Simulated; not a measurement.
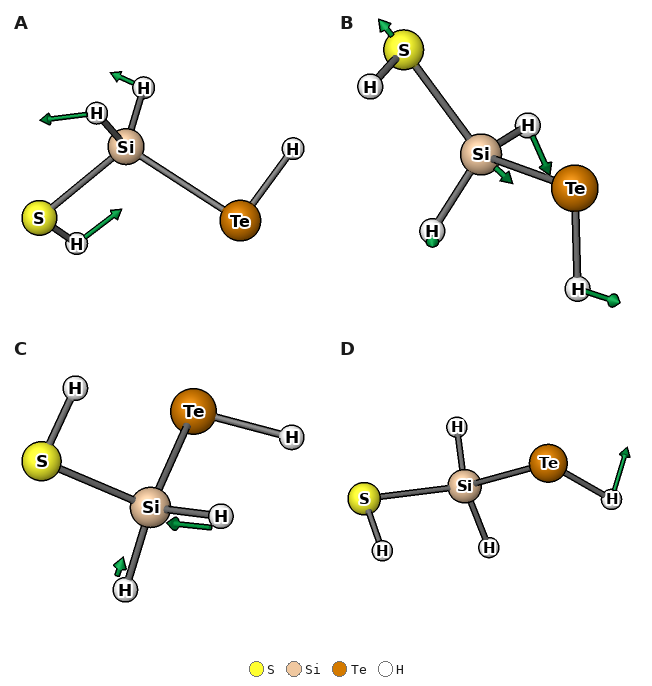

4 normal modes of one molecule or complex, as arrows. Harmonic vibrations computed with RKS PBE0-D4/def2-TZVP, core potentials on Te at a stationary point of the same level.

Question: Match the panels to the wavenumbers 77 cm⁻¹, 517 cm⁻¹, 842 cm⁻¹, 2225 cm⁻¹.

Answer: A: 842 cm⁻¹, angle bending
B: 517 cm⁻¹
C: 2225 cm⁻¹, Si–H stretching
D: 77 cm⁻¹, a torsion or out-of-plane motion in which bond lengths and bond angles hardly change

Run time: the PBE0-D4/def2-TZVP vibrational analysis behind this (7 atoms in its input) needed 1.9 min of wall time on 2 threads of Arm Neoverse V1. The host was shared, and the program was a development build.
